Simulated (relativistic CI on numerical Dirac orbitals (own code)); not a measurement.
Relativistic CI calculation, with input and output: Ru⁴⁺

Ru⁴⁺. Computed at this level: Dirac-Coulomb-Breit CI, KLI orbitals optimised for each configuration, model QED (radiative potential, 1s self-energy scaled to tabulated hydrogen-like ionisation energies), valence Slater integrals scaled by 0.7, one configuration in a parametric crystal field (relativistic CI on numerical Dirac orbitals, in-house).

### The input
```
atom Ru  Z=44  charge=4  electrons=40
nucleus A=102  rms_radius_fm=4.4809
hamiltonian dirac-coulomb  breit=on  qed=on  c_scale=1
orbitals kli  potential=per-configuration
slater_scale 0.7
correlation none
mixing on
configurations
  [Kr] 4d4
end
crystal_field D4h 10Dq=50950 Ds=2240 Dt=690
```

Hardware: 1 CPU thread, shared host.

The program writes its results to a structured record and prints no log; tables and figures of this report are taken from that record.

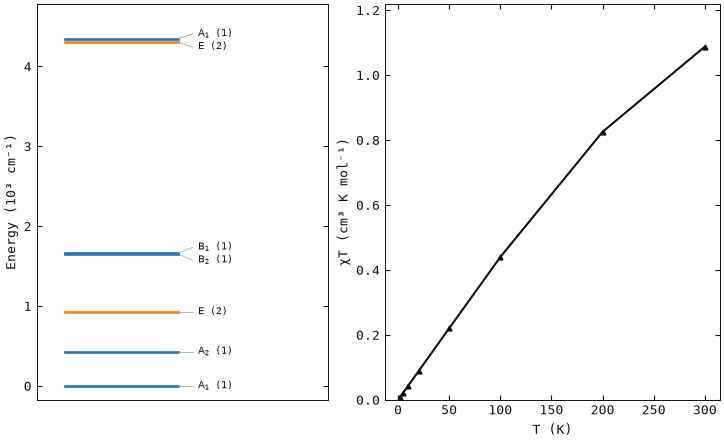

Fig. 1: Ru⁴⁺ (4d⁴) in a field of D4h symmetry with 10Dq = 50,950, Ds = 2,240, Dt = 690 cm⁻¹. Labels give the double-group representation and, in brackets, the degeneracy; the lowest 7 of 160 levels are drawn. One open-shell configuration in a parametric field without covalency; powder susceptibility by Van Vleck's formula. The ground level is A₁, a singlet, with total spin S = 1.00 (from expectation values). The next level lies at 430 cm⁻¹ (A₂). The field lowers the ground state by 57,800 cm⁻¹ against the free ion. χT is 0.00883 cm³ K mol⁻¹ at 2 K, 0.221 at 50 K and 1.09 at 300 K, an effective moment of 2.95 μB at room temperature.

### Results in brief

```
       quantity      value
        outcome  converged
levels computed        160
```
